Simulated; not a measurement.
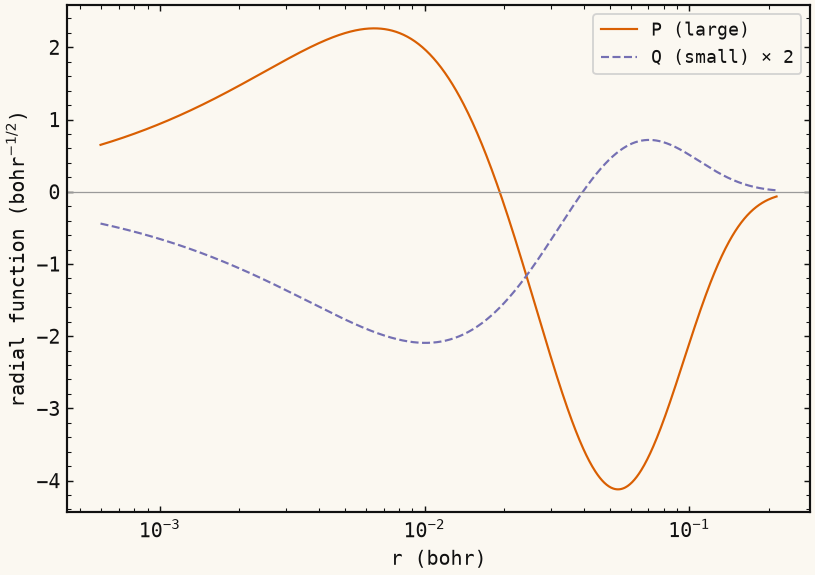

System: the Po⁸¹⁺ ion, configuration [He] 2s1. The calculation used the in-house radial solver at this level: Dirac Kohn-Sham, PBEsol, spin-unpolarised, spherical densities, finite nucleus.

```
Z 84
configuration [He] 2s1
relativity Dirac
functional pbe_sol,pbe_sol
spin unpolarised
j_filling energy
nucleus finite rms 5.5628 fm
c 137.035999084
```

The plot shows the large and small radial components of the 2s1/2 spinor.

> What does the plot show?

The spinor has κ = −1: the large component has l = 0 and 1 radial node (r = 0.0192 bohr), the small one has l = 1. The small component carries 2.6 % of the norm; ⟨r⟩ = 0.0620 bohr and the eigenvalue is −26.25 keV.

Time and hardware: the run behind this took 0.02 s of wall time on one thread (processor not recorded).
